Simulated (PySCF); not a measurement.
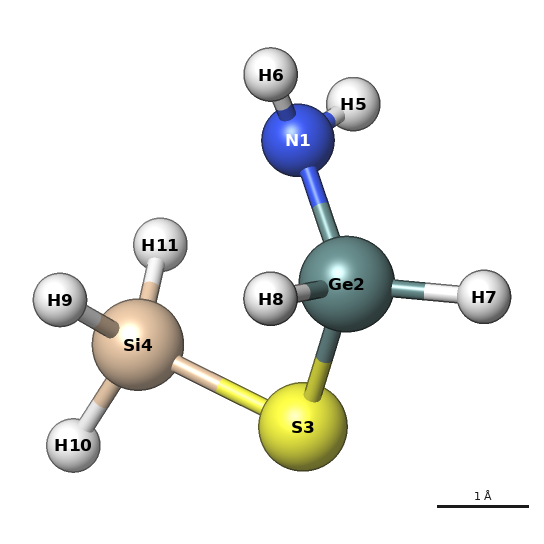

The view is orthographic, and the bar gives the scale. The geometry was computed by an optimisation with PBE0-D3(BJ)/def2-SVP. No frequency run is at hand to confirm it as a minimum.

Give an XYZ file in the frame of the picture: x to the right, y up, z towards the viewer, origin at the mean of the atomic positions.

```xyz
11
GeH7NSSi
N    0.52   1.42   0.32
Ge   1.06  -0.16   1.07
S    0.57  -1.73  -0.43
Si  -1.24  -0.83  -1.17
H    1.13   1.81  -0.39
H    0.22   2.14   0.97
H    2.57  -0.31   1.36
H    0.22  -0.33   2.35
H   -2.10  -0.34  -0.05
H   -1.95  -1.94  -1.88
H   -0.99   0.27  -2.15
```

Time and hardware: the PBE0-D3(BJ)/def2-SVP geometry optimisation behind this (11 atoms in its input) took 50 s on one thread of AMD EPYC 9R45, with a peak memory of 0.51 GiB. The host was shared, so the time is rough.
